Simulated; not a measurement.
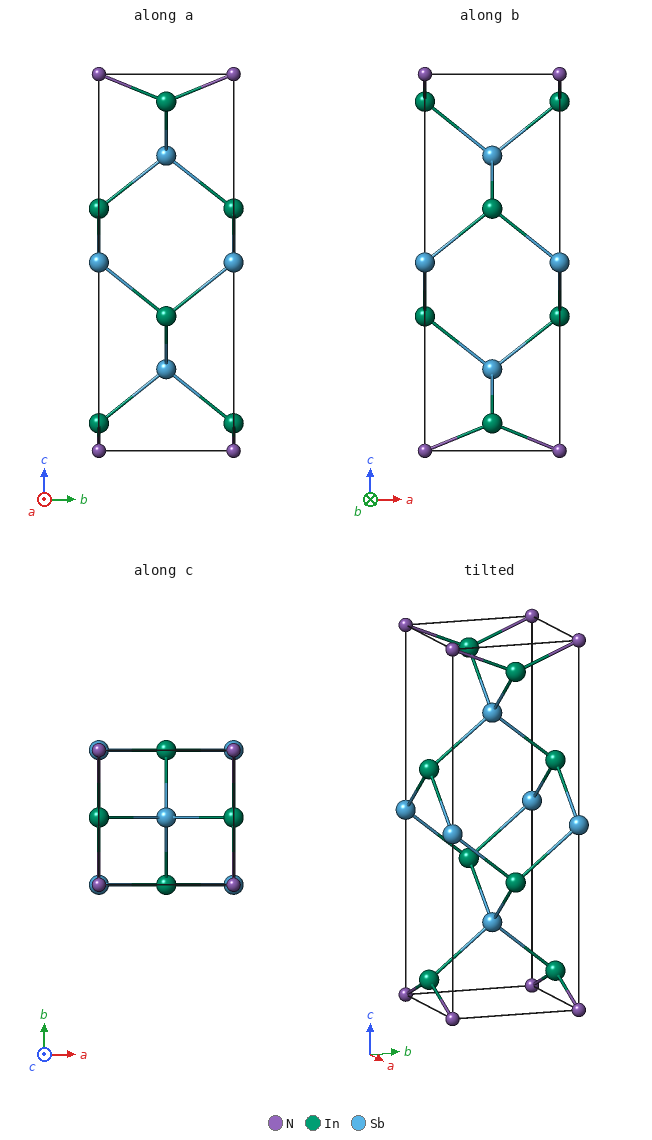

A ball-and-stick picture of a crystal structure, seen along the a axis, along the b axis, along the c axis and slightly off an axis. The conventional unit cell is outlined; an atom on or near a face, edge or corner is repeated at each equivalent position.

Lattice parameters: a = 4.367 Å, b = 4.367 Å, c = 12.216 Å, α = 90.00°, β = 90.00°, γ = 90.00°.

Write the structure as a table of Wyckoff sites, with free fractional coordinates to two decimals.

Answer. Space group P-4m2 (No. 115).
| atom | site | x | y | z |
| --- | --- | --- | --- | --- |
| N | 1a | 0.00 | 0.00 | 0.00 |
| In | 2g | 0.00 | 0.50 | 0.93 |
| Sb | 2f | 0.50 | 0.50 | 0.78 |
| In | 2g | 0.50 | 0.00 | 0.64 |
| Sb | 1d | 0.00 | 0.00 | 0.50 |

Its origin is a structure type filled with these elements by a generator (whether the compound takes this form wasn't checked). Earlier steps of the study, as a rule a relaxation of our own, may have changed the cell and positions, so they can lie some per cent off the listed ones. It was run through an electronic-structure code as a DFT input.

Run time: the HSE06 single point behind this (8 atoms in its input) took 2.4 min on 4 threads of Arm Neoverse V2, with a peak memory of 4.1 GiB. Command: `dft run input.yaml --threads 4 --pin off --max-ram 6451MiB --backend cpu --events-out ev --progress --plain --runs-dir out`. The host was shared, and the program was a development build.
